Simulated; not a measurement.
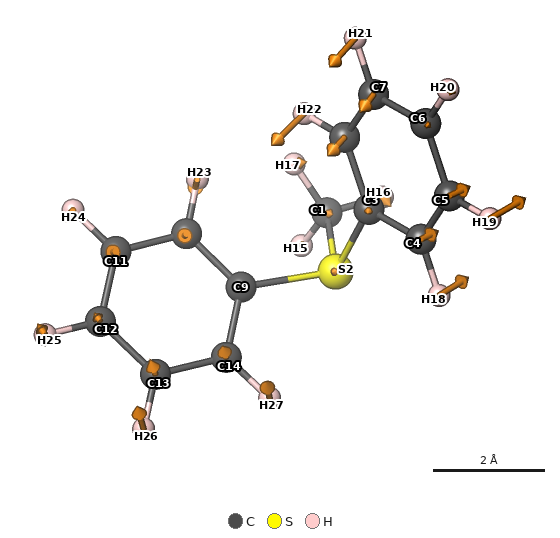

A relaxation of C₁₃H₁₃S (charge +1). The starting structure is drawn; orange arrows show the displacements, at their true length. The two geometries are superimposed by the best rigid fit.

Style: ball-and-stick. Shown from a free direction.

The start comes from GFN2-xTB.

These are results of RKS PBE0-D4/def2-TZVP, not measurements. Set-up: force threshold 0.005 eV/Å; at most 150 steps.

Atoms of which element are displaced furthest, and by how much?

Answer. Hydrogen: up to 1.18 Å, against 0.67 Å for carbon.

Describe the change and its energy.

Answer. Over 26 accepted moves (28 points after the start) the energy falls by 2.23 kcal/mol. Largest force component: 1.2 eV/Å at the start, 0.0034 eV/Å at the end. The line search rejected the trial steps at points 13, 23 of the run, counted from 0. The atom that moves furthest after the best rigid fit is an H atom (1.18 Å). By element the largest moves are H 1.18 Å, C 0.67 Å, S 0.12 Å. Among the contacts that change: C–S 1.808 → 1.769 Å, C–S 1.812 → 1.788 Å, C–H 1.078 → 1.083 Å, C–C 1.386 → 1.390 Å. Among the angles between lasting bonds that change: C–S–C 102.3° → 106.1°. Among other motions, torsion angles change about C–S by about 35°. The run took about 40 s of wall time on a shared GPU.

Hardware: one NVIDIA H100 GPU, with 11 threads (processor not recorded). The program was a development build.
